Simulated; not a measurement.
# Band structure of ScCl₃ monolayer

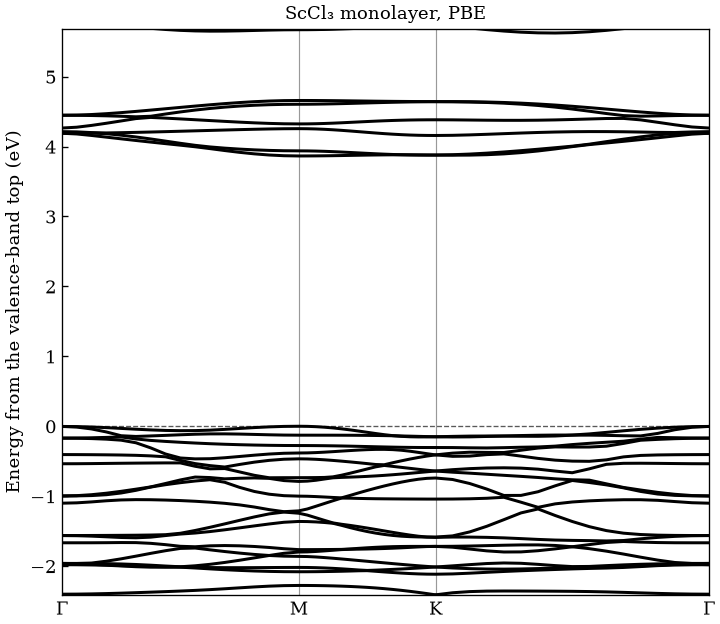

ScCl₃ monolayer; a = 6.370 Å in the plane. The plot shows bands computed with PBE (a plane-wave cutoff of 420 eV and 12 × 12 × 1 k-points). Zero is the top of the valence band.

Both band edges lie at M on this path. The gap is 3.87 eV and direct on this path, to within 0.01 eV. The uppermost set of filled bands, 16 in number, spans 2.1 eV on these lines. PBE as a rule gives too small a gap, so the measured one is probably larger.

| point | highest filled (eV) | lowest empty (eV) | difference (eV) |
| --- | --- | --- | --- |
| Γ | 0.00 | 4.19 | 4.19 |
| M | 0.00 | 3.87 | 3.87 |
| K | −0.15 | 3.88 | 4.03 |

Run time: 32 s on 4 threads of Intel Xeon Platinum 8375C at 2.90GHz (Ice Lake), shared host (SCF, bands and DOS, PBE-D3(BJ), ScCl3, 8 atoms, k-mesh 12×12×1, cutoff 420 eV).
